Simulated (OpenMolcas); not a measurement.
# [NH3]+ (SMILES [NH3+]): a chain of runs

Aim: a series of 9 runs (ROHF/3-21G, CASSCF(7,7)/3-21G, CASPT2(7,7)/3-21G, CASPT2[IPEA 0](7,7)/3-21G, SC-NEVPT2(7,7)/3-21G, PC-NEVPT2(7,7)/3-21G, MC-PDFT[tPBE](7,7)/3-21G, MRCI(7,7)/3-21G, and more) of [NH3]+. 

The results are computed with OpenMolcas 26.06.

## 1. The molecule

The species is [NH3]+ (4 atoms), meant as a doublet with charge +1. As SMILES, `[NH3+]`. The N1–H4 distance was set to 2.055 Å, away from the relaxed value. At this shape a bond of the SMILES string is far longer than usual.

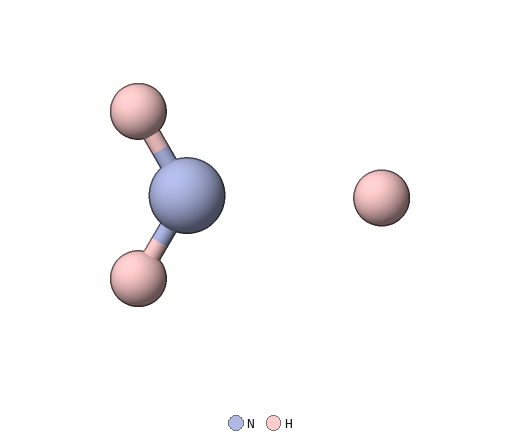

Viewed from a chosen angle; nitrogen light blue, hydrogen pink.

## 2. A single-point energy at ROHF/3-21G (run 1)

step1.inp

```
&GATEWAY
BASLIB=$CurrDir
COORD
4
angstrom
N       -0.484360      -0.480739       0.768531
H        0.026200      -0.718669       1.628161
H       -1.479960      -0.719439       0.679051
H        0.484620       0.479080      -0.769160
BASIS=3-21G
GROUP=NoSym
&SEWARD
&SCF
UHF
CHARGE=1
SPIN=2
PRORBITALS=1 1
&RASSCF
FILEORB=$Project.UnaOrb
SPIN=2
NACTEL=1 0 0
INACTIVE=4
RAS2=1
OUTORBITALS=Canonical
ORBLISTING=Nothing
```

The basis set 3-21G is read from a file made from the Basis Set Exchange's data (not shown).

The run is started by

```console
$ export MOLCAS_MEM=1860
$ pymolcas step1.inp > step1.log
```

What it wrote:

```text
--- Start Module: gateway ---
[...]
--- Stop Module: gateway /rc=_RC_ALL_IS_WELL_ ---
[...]
      Basis functions           15
[...]
--- Start Module: scf ---
[...]
       Convergence after  20 Iterations
[...]
::    Total SCF energy                                -55.4237102219
[...]
      Total spin, S                                     0.8019535255
[...]
--- Stop Module: scf /rc=_RC_ALL_IS_WELL_ ---
--- Start Module: rasscf ---
[...]
      Number of active orbitals                  1
[...]
      Spin quantum number                      0.5
[...]
      Active orbitals                            1
[...]
      Number of CSFs                             1
[...]
      Number of root(s) required                 1
[...]
      Convergence after  9 iterations
[...]
      printout of CI-coefficients larger than  0.05 for root  1
      energy=     -55.385072
      conf/sym  1     Coeff  Weight
             1  u   1.00000 1.00000
      Natural orbitals and occupation numbers for root  1
      sym 1:   1.000000
      ************************************************************************************************************************
      *                                                    Final results                                                     *
[...]
::    RASSCF root number  1 Total energy:    -55.38507174
[...]
      Total electronic charge=    9.000000
      Total            charge=    1.000000
[...]
      Dipole Moment (debye):
      Origin of the operator (angstrom)=   -0.4557   -0.4521    0.7231
                   X=  1.5610E+00               Y=  1.5521E+00               Z= -2.4766E+00           Total=  3.3135E+00
      Center of Charge (angstrom)
[...]
--- Stop Module: rasscf /rc=_RC_ALL_IS_WELL_ ---
[...]
```

Wall time 3.9 s (1 thread of Intel Xeon Platinum 8259CL at 2.50GHz (Skylake/Cascade Lake), shared host); peak memory 0.37 GiB.

## 3. The energy at CASSCF(7,7)/3-21G (run 2)

step2.inp

```
>>> EXPORT MOLCAS_PRINT=2
&gateway
baslib
$CurrDir
coord
4
angstrom
N       -0.484360      -0.480739       0.768531
H        0.026200      -0.718669       1.628161
H       -1.479960      -0.719439       0.679051
H        0.484620       0.479080      -0.769160
basis
3-21G
group
NoSym
&seward
&rasscf
fileorb
$CurrDir/step1.RasOrb
spin
2
nactel
7 0 0
inactive
1
ras2
7
orblisting
Nothing
```

The basis set 3-21G is read from a file made from the Basis Set Exchange's data (not shown).

The run is started by

```console
$ export MOLCAS_MEM=1860
$ pymolcas step2.inp > step2.log
```

What it wrote:

```text
--- Start Module: gateway ---
[...]
--- Stop Module: gateway /rc=_RC_ALL_IS_WELL_ ---
--- Start Module: seward ---
[...]
      Basis functions           15
--- Stop Module: seward /rc=_RC_ALL_IS_WELL_ ---
--- Start Module: rasscf ---
[...]
      Number of active orbitals                  7
[...]
      Spin quantum number                      0.5
[...]
      Active orbitals                            7
[...]
      Number of CSFs                           784
[...]
      Number of root(s) required                 1
[...]
      Convergence after 10 iterations
[...]
      printout of CI-coefficients larger than  0.05 for root  1
      energy=     -55.492440
      conf/sym  1111111     Coeff  Weight
             1  222u000   0.91972 0.84589
             8  22udu00  -0.18938 0.03586
            35  22uud00  -0.11103 0.01233
            80  220u200   0.28083 0.07886
           115  202u002   0.06364 0.00405
           123  ud2u0ud  -0.05715 0.00327
      Natural orbitals and occupation numbers for root  1
      sym 1:   1.982854   1.973959   1.782331   1.000000   0.216935   0.020804   0.023116
      ************************************************************************************************************************
      *                                                    Final results                                                     *
[...]
::    RASSCF root number  1 Total energy:    -55.49244015
[...]
      Total electronic charge=    9.000000
      Total            charge=    1.000000
[...]
      Dipole Moment (debye):
      Origin of the operator (angstrom)=   -0.4557   -0.4521    0.7231
                   X=  3.6122E-01               Y=  3.6310E-01               Z= -5.7261E-01           Total=  7.6824E-01
      Center of Charge (angstrom)
[...]
--- Stop Module: rasscf /rc=_RC_ALL_IS_WELL_ ---
[...]
```

Run time: 3.6 s. Hardware: 1 thread of Intel Xeon Platinum 8259CL at 2.50GHz (Skylake/Cascade Lake), shared host; peak memory 0.37 GiB.

Runs 3 to 5 aren't shown in full; the table further down has their settings and results.

## 4. The energy at PC-NEVPT2(7,7)/3-21G (run 6)

step6.inp

```
* H3N NEVPT2

&GATEWAY
 BasLib=$CurrDir
 Coord
 4
 angstrom
 N       -0.484360      -0.480739       0.768531
 H        0.026200      -0.718669       1.628161
 H       -1.479960      -0.719439       0.679051
 H        0.484620       0.479080      -0.769160
 Basis=3-21G
 Group=NoSym

&SEWARD

&RASSCF
 FileOrb=$CurrDir/step2.RasOrb
 Spin=2
 Nactel=7 0 0
 Inactive=1
 Ras2=7
 OrbListing=Nothing

&CASPT2
 PC-NEVPT2
 Frozen=1
```

The basis set 3-21G is read from a file made from the Basis Set Exchange's data (not shown).

The run is started by

```console
$ export MOLCAS_MEM=1860
$ pymolcas step6.inp > step6.log
```

What it wrote:

```text
--- Start Module: gateway ---
[...]
--- Stop Module: gateway /rc=_RC_ALL_IS_WELL_ ---
[...]
      Basis functions           15
[...]
--- Start Module: rasscf ---
[...]
      Number of active orbitals                  7
[...]
      Spin quantum number                      0.5
[...]
      Active orbitals                            7
[...]
      Number of CSFs                           784
[...]
      Number of root(s) required                 1
[...]
      Convergence after  6 iterations
[...]
      printout of CI-coefficients larger than  0.05 for root  1
      energy=     -55.492440
      conf/sym  1111111     Coeff  Weight
             1  222u000  -0.91972 0.84589
             8  22udu00   0.18938 0.03586
            35  22uud00   0.11103 0.01233
            80  220u200  -0.28083 0.07886
           115  202u002  -0.06364 0.00405
           123  ud2u0ud   0.05715 0.00327
      Natural orbitals and occupation numbers for root  1
      sym 1:   1.982854   1.973960   1.782330   1.000000   0.216937   0.020804   0.023116
      ************************************************************************************************************************
      *                                                    Final results                                                     *
[...]
::    RASSCF root number  1 Total energy:    -55.49244015
[...]
      Total electronic charge=    9.000000
      Total            charge=    1.000000
[...]
      Dipole Moment (debye):
      Origin of the operator (angstrom)=   -0.4557   -0.4521    0.7231
                   X=  3.6121E-01               Y=  3.6309E-01               Z= -5.7260E-01           Total=  7.6823E-01
      Center of Charge (angstrom)
[...]
--- Stop Module: rasscf /rc=_RC_ALL_IS_WELL_ ---
[...]
--- Start Module: caspt2 ---
[...]
 ###    WARNING: User changed nr of frozen orbitals.                         ###
 ###############################################################################
[...]
      E2 (Variational):          -0.0302535254
[...]
      E2 (Variational):          -0.0292037939
      Total energy:             -55.5216439390
[...]
      Reference weight:           0.99212
[...]
::    PC-NEVPT2 Root  1     Total energy:    -55.52269367
[...]
--- Stop Module: caspt2 /rc=_RC_ALL_IS_WELL_ ---
[...]
```

Wall time 3.6 s (1 thread of Intel Xeon Platinum 8259CL at 2.50GHz (Skylake/Cascade Lake), shared host); peak memory 0.37 GiB.

Runs 7 to 8 aren't shown in full; the table further down has their settings and results.

## 5. The energy at MRACPF(7,7)/3-21G (run 9)

step9.input

```
&GATEWAY
 BasLib
 $CurrDir
 Coord
 4
 angstrom
 N       -0.484360      -0.480739       0.768531
 H        0.026200      -0.718669       1.628161
 H       -1.479960      -0.719439       0.679051
 H        0.484620       0.479080      -0.769160
 Basis
 3-21G
 Group
 NoSym

&SEWARD

&RASSCF
 FileOrb
 $CurrDir/step2.RasOrb
 Spin
 2
 Nactel
 7 0 0
 Inactive
 1
 Ras2
 7
 OrbListing
 Nothing

&MOTRA
 LumOrb
 Frozen
 1

&GUGA
 Electrons
 7
 Spin
 2
 Inactive
 0
 Active
 7
 CIAll
 1

&MRCI
 ACPF
```

The basis set 3-21G is read from a file made from the Basis Set Exchange's data (not shown).

The run is started by

```console
$ export MOLCAS_MEM=1860
$ pymolcas step9.input > step9.log
```

What it wrote:

```text
--- Start Module: gateway ---
[...]
--- Stop Module: gateway /rc=_RC_ALL_IS_WELL_ ---
[...]
      Basis functions           15
[...]
      Number of active orbitals                  7
[...]
      Spin quantum number                      0.5
[...]
      Active orbitals                            7
[...]
      Number of CSFs                           784
[...]
      Number of root(s) required                 1
[...]
      Convergence after  6 iterations
[...]
      printout of CI-coefficients larger than  0.05 for root  1
      energy=     -55.492440
      conf/sym  1111111     Coeff  Weight
             1  222u000  -0.91972 0.84589
             8  22udu00   0.18938 0.03586
            35  22uud00   0.11103 0.01233
            80  220u200  -0.28083 0.07886
           115  202u002  -0.06364 0.00405
           123  ud2u0ud   0.05715 0.00327
      Natural orbitals and occupation numbers for root  1
      sym 1:   1.982854   1.973960   1.782330   1.000000   0.216937   0.020804   0.023116
      ************************************************************************************************************************
      *                                                    Final results                                                     *
[...]
::    RASSCF root number  1 Total energy:    -55.49244015
[...]
      Dipole Moment (debye):
      Origin of the operator (angstrom)=   -0.4557   -0.4521    0.7231
                   X=  3.6121E-01               Y=  3.6309E-01               Z= -5.7260E-01           Total=  7.6823E-01
      Center of Charge (angstrom)
[...]
      *** WARNING: Default frozen orbitals is overwritten by user input.
      *** Default values:   1
[...]
--- Start Module: guga ---
[...]
--- Stop Module: guga /rc=_RC_ALL_IS_WELL_ ---
--- Start Module: mrci ---
[...]
       USE THE DEFAULT ACPF G-VALUE GFAC=  0.28571428571428570
[...]
      Total electronic charge=    9.000000
      Total            charge=    1.000000
[...]
  ACPF State   1     Total energy:    -55.52804818
[...]
--- Stop Module: mrci /rc=_RC_ALL_IS_WELL_ ---
[...]
```

Wall time 8.7 s (1 thread of Intel Xeon Platinum 8259CL at 2.50GHz (Skylake/Cascade Lake), shared host); peak memory 0.37 GiB.

## 6. All runs side by side

| run | level | active rule | inactive | energy (Eh) | wall time |
| --- | --- | --- | --- | --- | --- |
| 1 | ROHF/3-21G | – | – | -55.385072 | 3.9 s |
| 2 | CASSCF(7,7)/3-21G | full valence | 1 | -55.492440 | 3.6 s |
| 3 | CASPT2(7,7)/3-21G | full valence | 1 | -55.523137 | 2.9 s |
| 4 | CASPT2[IPEA 0](7,7)/3-21G | full valence | 1 | -55.524009 | 3.9 s |
| 5 | SC-NEVPT2(7,7)/3-21G | full valence | 1 | -55.521644 | 3.9 s |
| 6 | PC-NEVPT2(7,7)/3-21G | full valence | 1 | -55.522694 | 3.6 s |
| 7 | MC-PDFT[tPBE](7,7)/3-21G | full valence | 1 | -55.649433 | 3.9 s |
| 8 | MRCI(7,7)/3-21G | full valence | 1 | -55.527736 | 7.5 s |
| 9 | MRACPF(7,7)/3-21G | full valence | 1 | -55.528048 | 8.7 s |

## 7. Outcome

| quantity | value |
| --- | --- |
| run 9, MRACPF(7,7)/3-21G: total energy | -55.52805 Eh |

**Reading.** Below the ROHF energy at the same shape and in the same basis (3-21G): CASSCF(7,7) -107.4 mEh; CASPT2(7,7) -138.1 mEh; CASPT2[IPEA 0](7,7) -138.9 mEh; SC-NEVPT2(7,7) -136.6 mEh; PC-NEVPT2(7,7) -137.6 mEh; MRCI(7,7) -142.7 mEh. Active-space methods hold only the correlation inside their space unless a perturbation or CI step follows. All runs together took 42 s, the longest 8.7 s.
